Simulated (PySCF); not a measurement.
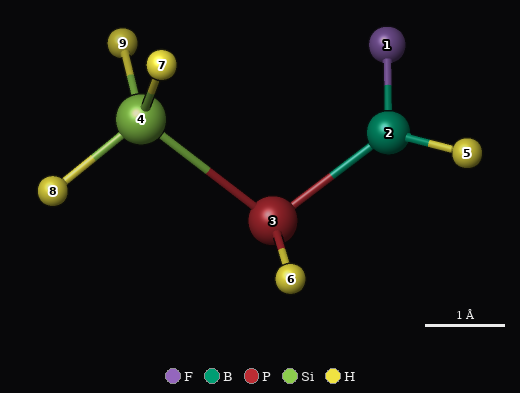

Fig. 1: The structure (ball-and-stick view, seen at a tilt; atoms are numbered from 1 in the order of the input). Bond lengths as drawn: B–F 1.32 Å, B–H 1.17 Å, B–P 1.86 Å, H–P 1.38 Å, H–Si 1.46 to 1.47 Å and P–Si 2.23 Å.

## BSiPH$_{5}$F: excited-state calculation

- system: BSiPH$_{5}$F
- method: TDA wB97X-D/def2-SVPD, vertical, gas phase, core orbitals frozen in the response (PySCF 2.14.0)

The geometry comes from this level: GFN2-xTB. It belongs to a series of runs on one base structure; here: wB97X-D/def2-SVPD; 25 states, TDA.

The input:
```
{"job": {"kind": "uv", "xc": "wB97X-D", "basis": "def2-SVPD", "nstates": 25, "ntriplets": 2, "tda": true}, "charge": 0, "multiplicity": 1}
F      2.128771     0.857005     0.548114
B      1.737211    -0.327244     0.107472
P      0.297582    -0.414880    -1.063519
Si    -1.362904     0.561059     0.065379
H      2.401884    -1.245435     0.412981
H     -0.036824    -1.741570    -0.908230
H     -1.552114     0.028303     1.420103
H     -2.558303     0.303977    -0.736378
H     -1.041741     1.984777     0.128898
```

The first line tells a small driver script what to run in PySCF; the rest is the geometry in Å.

Machine: 1 CPU thread, shared host.

Command:
```bash
OMP_NUM_THREADS=1 python <driver script> task.json out
```

Log:
```
coarse grid: 8520 points
cycle   1  E = -758.1254884307  dE =  1.514e-01  |g| = 4.534e-01  |ddm| = 3.163e+00
cycle   2  E = -758.1275025983  dE = -2.014e-03  |g| = 5.282e-01  |ddm| = 8.292e-01
cycle   3  E = -758.1714470532  dE = -4.394e-02  |g| = 3.841e-02  |ddm| = 3.672e-01
cycle   4  E = -758.1718963656  dE = -4.493e-04  |g| = 1.452e-02  |ddm| = 1.121e-01
cycle   5  E = -758.1719781469  dE = -8.178e-05  |g| = 2.759e-03  |ddm| = 4.251e-02
cycle   6  E = -758.1719818936  dE = -3.747e-06  |g| = 6.819e-04  |ddm| = 8.669e-03
final grid: 73528 points
cycle   7  E = -758.2636237291  dE = -6.456e-05  |g| = 4.651e-03  |ddm| = 8.824e-02
cycle   8  E = -758.2636265157  dE = -2.787e-06  |g| = 4.367e-03  |ddm| = 1.663e-02
cycle   9  E = -758.2636299590  dE = -3.443e-06  |g| = 6.520e-04  |ddm| = 4.044e-03
cycle  10  E = -758.2636301047  dE = -1.457e-07  |g| = 2.967e-04  |ddm| = 1.922e-03
cycle  11  E = -758.2636301446  dE = -3.989e-08  |g| = 4.946e-05  |ddm| = 7.610e-04
cycle  12  E = -758.2636301480  dE = -3.385e-09  |g| = 1.780e-05  |ddm| = 2.233e-04
cycle  13  E = -758.2636301484  dE = -3.772e-10  |g| = 6.108e-06  |ddm| = 6.490e-05
```

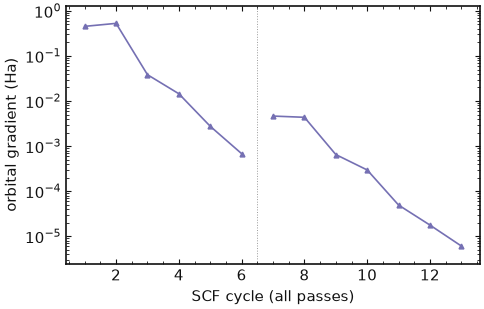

Fig. 2: Convergence of the self-consistent field: orbital gradient against the SCF cycle. The dotted line marks the change from a coarse to the final integration grid. The first 6 cycles use a coarse grid, the final grid takes over at cycle 7, and the field converges after 13 cycles in all.

```
converged SCF energy = -758.2636301484

Static polarisability (au): isotropic 69.256, principal 58.333 66.420 83.015

Singlet excitations
state   eV       nm        f      main configurations
  1   5.3461    231.9   0.05412   H->L 0.82, H-1->L 0.09
  2   6.2979    196.9   0.07093   H-1->L 0.70
  3   6.6637    186.1   0.09251   H->L+1 0.71
  4   7.0161    176.7   0.10632   H->L+2 0.69, H->L+3 0.09
  5   7.2008    172.2   0.02624   H->L+3 0.64, H->L+1 0.11
  6   7.5254    164.8   0.02538   H->L+4 0.74
  7   7.7634    159.7   0.04708   H-2->L 0.65, H-4->L 0.10
  8   8.0325    154.4   0.03374   H-1->L+1 0.27, H->L+5 0.26, H-1->L+2 0.14
  9   8.1374    152.4   0.02007   H-1->L+1 0.42, H->L+5 0.39
 10   8.4097    147.4   0.03236   H->L+6 0.44, H-1->L+4 0.10
 11   8.4600    146.6   0.21139   H->L+6 0.17, H-1->L+2 0.16, H-1->L+1 0.15
 12   8.5847    144.4   0.02182   H-3->L 0.35, H-1->L+2 0.17
 13   8.6725    143.0   0.00482   H-3->L 0.33, H-1->L+3 0.18, H-4->L 0.16
 14   8.7885    141.1   0.09985   H-1->L+4 0.47, H->L+8 0.20
 15   8.8151    140.6   0.05777   H-4->L 0.29, H-1->L+3 0.15, H-1->L+4 0.12
 16   8.9626    138.3   0.11190   H->L+8 0.50, H-1->L+3 0.09
 17   8.9924    137.9   0.01974   H->L+7 0.56
 18   9.1571    135.4   0.10084   H-2->L+1 0.54
 19   9.3263    132.9   0.04755   H-1->L+5 0.55, H->L+9 0.14
 20   9.4010    131.9   0.02573   H->L+9 0.36, H-5->L 0.18, H-1->L+5 0.10
 21   9.5035    130.5   0.02471   H-2->L+2 0.30, H-2->L+4 0.22, H-2->L+1 0.11
 22   9.6128    129.0   0.15415   H-5->L 0.30, H->L+9 0.19, H-1->L+6 0.15
 23   9.6611    128.3   0.03094   H-1->L+6 0.17, H-2->L+4 0.14, H->L+11 0.12
 24   9.7080    127.7   0.04432   H-1->L+6 0.17, H-2->L+2 0.13, H-2->L+4 0.12
 25   9.7429    127.3   0.15837   H-3->L+1 0.29, H-3->L+3 0.16, H-5->L 0.10

Triplet excitations (Tamm-Dancoff, eV): 4.3755 5.6124
```

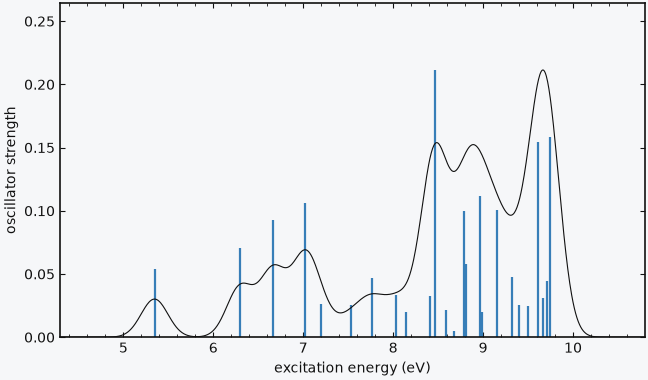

Fig. 3: Computed excitations as sticks (degenerate states added up, dark ones marked on the axis), with a Gaussian envelope of 0.35 eV full width at half maximum, scaled to the tallest. Of the 25 states the lowest lies at 5.35 eV (f = 0.054); the strongest line is at 8.46 eV, or 147 nm (f = 0.211).

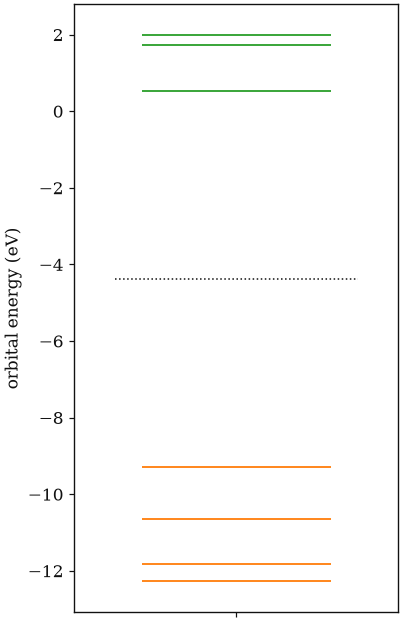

Fig. 4: Orbital energies near the frontier; the dotted line parts filled from empty levels, and levels within 0.02 eV of each other stand side by side. Highest filled −9.29 eV, lowest empty 0.52 eV, 9.81 eV apart.

Key numbers:

- outcome: converged
- total energy: −758.263630 hartree
- HOMO: −9.29 eV
- LUMO: 0.52 eV
- dipole moment: 1.36 D
- mean polarisability: 69.26 a.u.
- lowest singlet excitation: 5.35 eV
- wall time: 19 s
- peak memory: 0.57 GiB

Remarks:

Settings chosen away from the usual ones: wB97X-D/def2-SVPD; 25 states, TDA.

Hardware used: one thread of Arm Neoverse N1. The machine was shared with other jobs.
